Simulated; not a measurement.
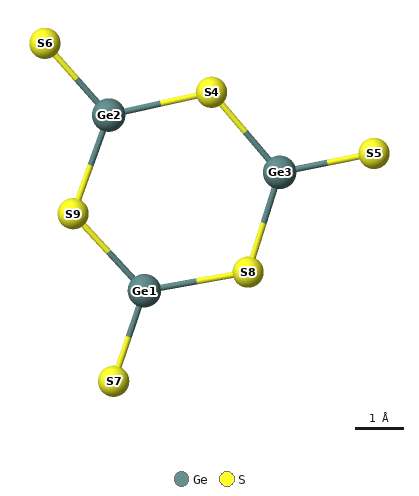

**Figure 1.** The structure (ball-and-stick view, seen on its broad side; atoms are numbered from 1 in the order of the input). Sticks mark near contacts.

**Ge$_{3}$S$_{6}$: one change and its effect**

System: Ge$_{3}$S$_{6}$.
Method of run A: RKS PBE0-D4/def2-TZVP.

The geometry comes from this level: r2SCAN-D4/def2-SVP. Text and figures count atoms from 1; the logs count them from 0 in places.

### Input file, run A
```yaml
crystal:
  periodic: [false, false, false]
  atoms:
    - {symbol: Ge, position_ang: [-0.766681, -2.044708, 0.132893]}
    - {symbol: Ge, position_ang: [2.157541, 0.357175, -0.072345]}
    - {symbol: Ge, position_ang: [-1.391183, 1.687675, -0.060781]}
    - {symbol: S, position_ang: [0.785135, 2.094341, -0.115444]}
    - {symbol: S, position_ang: [-2.676846, 3.249653, -0.128102]}
    - {symbol: S, position_ang: [4.153642, 0.686388, -0.138572]}
    - {symbol: S, position_ang: [-1.475309, -3.936345, 0.262236]}
    - {symbol: S, position_ang: [-2.209355, -0.365174, 0.079948]}
    - {symbol: S, position_ang: [1.423056, -1.728994, 0.040166]}
basis:
  gaussian: {orbitals: def2-TZVP, initial_orbitals: start.molden}
hamiltonian: {xc: pbe0, dispersion: d4}
scf: {omitted_lower_state_checks: [starts]}
output: {orbitals: {seedname: orbitals}}
```

Launched with:
```bash
dft run in.yaml --threads 4 --pin off --events-out ev --progress --plain --max-ram 6963MiB
```

Hardware: 4 threads of Arm Neoverse V1, 23 GiB of memory available, shared host.

### Output (run A)
```
Functional definition: PBE0
  parameter a = 0.25
  parameter kappa = 0.804
  parameter beta = 0.06672455060314922
  exchange = (1 - a)*pbe_x(kappa = kappa, mu = beta*pi^2/3) + a*exact_x
  correlation = pbe_c(beta = beta)
these checks for a lower state are left out or cut short: starts
2829 factors; their error is unknown
mean field evaluation 1: about -234450.4191 eV, gradient 3.2e2 eV
mean field evaluation 2: about -234486.8601 eV, gradient 4.7e1 eV
mean field evaluation 4: about -234526.5923 eV, gradient 1.8e1 eV
mean field evaluation 8: about -234530.8736 eV, gradient 2.4e-1 eV
mean field -234530.87365301 eV, -8618.8506360125 hartree, gradient 5.7e-5 eV, S^2 0.000000; 0 other end points of the search recorded, 0 dependent functions left out
reference -234530.87368677 eV, -8618.8506372531 hartree; 96, 96 occupied and 270, 270 virtual orbitals, 2829 factors
Total energy: -234531.52312327 eV, -8618.8745036041 hartree
Checks for a lower state left out: starts
```

The input of run B differs as follows (lines with − go, lines with + come):
```diff
-  gaussian: {orbitals: def2-TZVP, initial_orbitals: start.molden}
+  gaussian: {orbitals: def2-SVP, initial_orbitals: start.molden}
```

Predict how the results change.

The total energy of run B is 1012.3 kcal/mol higher, which measures the change of settings and not a stability. The HOMO goes from −7.51 to −7.45 eV. The LUMO goes from −3.19 to −3.10 eV. The basis functions go from 366 to 204. On the same kind of shared host run B took about 0.22 times as long.

### Output (run B)
```
Functional definition: PBE0
  parameter a = 0.25
  parameter kappa = 0.804
  parameter beta = 0.06672455060314922
  exchange = (1 - a)*pbe_x(kappa = kappa, mu = beta*pi^2/3) + a*exact_x
  correlation = pbe_c(beta = beta)
these checks for a lower state are left out or cut short: starts
1887 factors; integrals over basis functions are off by at most 5.3e-4 eV
mean field evaluation 1: about -234486.7242 eV, gradient 9.4e0 eV
mean field evaluation 2: about -234486.9576 eV, gradient 1.7e-1 eV
mean field evaluation 4: about -234486.9773 eV, gradient 1.6e-4 eV
mean field -234486.97733708 eV, -8617.2374761559 hartree, gradient 1.3e-5 eV, S^2 0.000000; 0 other end points of the search recorded, 0 dependent functions left out
reference -234486.97736629 eV, -8617.2374772293 hartree; 96, 96 occupied and 108, 108 virtual orbitals, 1887 factors
Total energy: -234487.62680279 eV, -8617.2613435803 hartree
Checks for a lower state left out: starts
```

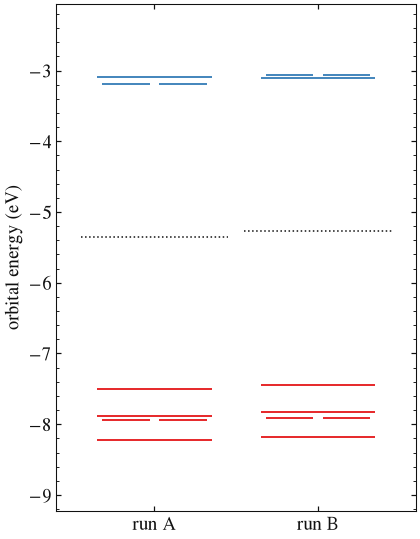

**Figure 2.** The five highest filled and three lowest empty orbital energies of the two runs; the dotted lines part filled from empty levels. The HOMO–LUMO gap is 4.32 eV in run A and 4.34 eV in run B.

### The two runs side by side

| quantity | run A | run B |
| --- | --- | --- |
| outcome | converged | converged |
| total energy (hartree) | −8618.874504 | −8617.261344 |
| HOMO (eV) | −7.51 | −7.45 |
| LUMO (eV) | −3.19 | −3.10 |
| basis functions | 366 | 204 |
| wall time (shared host) | 43 s | 9.5 s |
